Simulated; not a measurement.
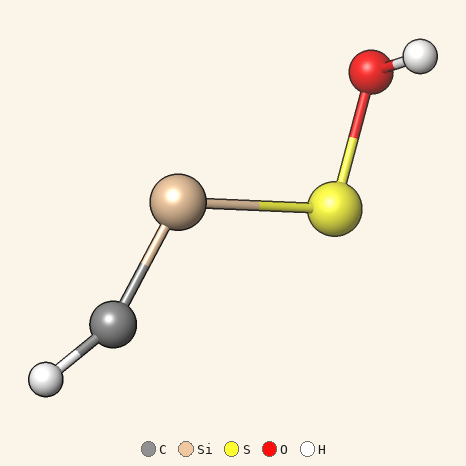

A ball-and-stick model of a molecule.

Description:

Formula CH2OSSi. The point group is C1. Coordination: 1 C bent; 1 Si bent; 1 S bent; 1 O bent.

More results for the same structure follow; atom numbers are the same in all pictures, views and colours differ. Computed geometry: PBE0-D4/def2-TZVP optimisation. No frequency run is at hand to confirm it as a minimum.

## Geometry

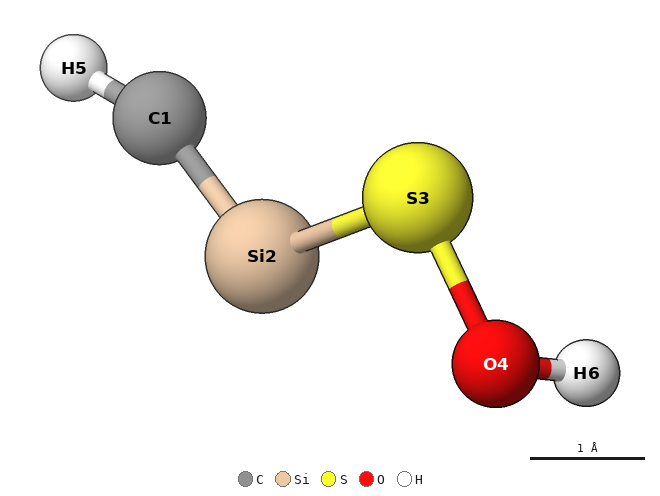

The atoms are numbered. No frequency run is at hand to confirm it as a minimum.

Give these bond angles: Si2–C1–H5, C1–Si2–S3, Si2–S3–O4, S3–O4–H6.

| angle | degrees |
| --- | --- |
| Si2–C1–H5 | 156.3 |
| C1–Si2–S3 | 117.0 |
| Si2–S3–O4 | 102.1 |
| S3–O4–H6 | 107.5 |

## Dipole moment

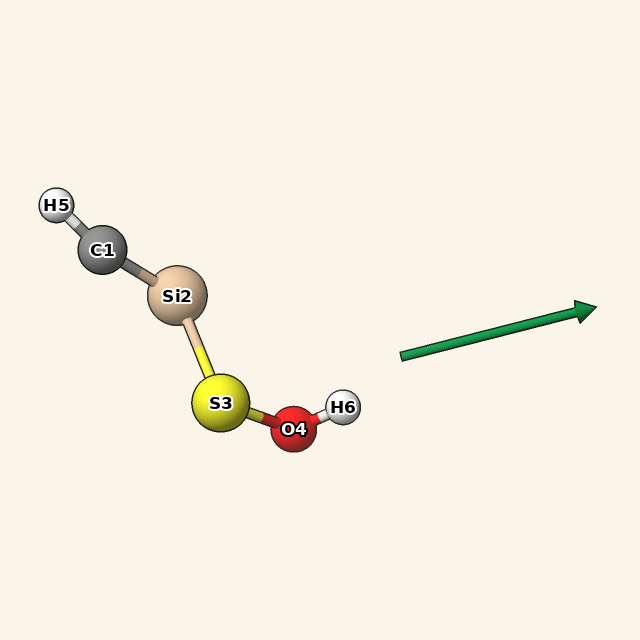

The arrow beside the molecule shows the direction of the dipole moment, from the negative to the positive end (its length means nothing). No frequency run is at hand to confirm it as a minimum. Method: RKS PBE0-D4/def2-TZVP.

Estimate the dipole moment.

Answer. 1.71 D; it points from the side of H5 to the side of H6 (the outermost atoms at the two ends).

## Electronic properties

No frequency run is at hand to confirm it as a minimum. Method: RKS PBE0-D4/def2-TZVPP.

Computed properties:

- HOMO energy (Kohn–Sham orbital): −6.49 eV
- LUMO energy (Kohn–Sham orbital): −3.49 eV
- HOMO–LUMO gap: 3.00 eV

## Charges

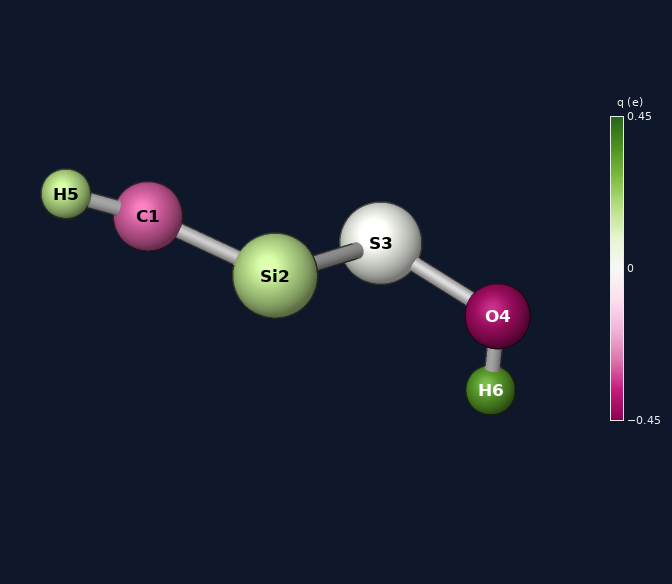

Atoms are coloured by their Mulliken charges. No frequency run is at hand to confirm it as a minimum. Method: RKS PBE0-D4/def2-TZVP.

Give the Mulliken charges atom by atom.

| atom | value (e) |
| --- | --- |
| C1 | −0.29 |
| Si2 | 0.17 |
| S3 | 0.02 |
| O4 | −0.41 |
| H5 | 0.18 |
| H6 | 0.34 |

Mulliken values depend strongly on the basis set and can even reverse the polarity of a bond.

Wall time of the runs with 6 atoms in the input: PBE0-D4/def2-TZVPP, 2.1 s; PBE0-D4/def2-TZVP, 19 s. They ran on 2 threads of Arm Neoverse V2. Launch command: `dft run in.yaml --threads 2 --pin off --events-out ev --progress --plain --max-ram 4352MiB`. The times give a sense of scale, and aren't a controlled comparison. The hosts were shared, and the program was a development build.
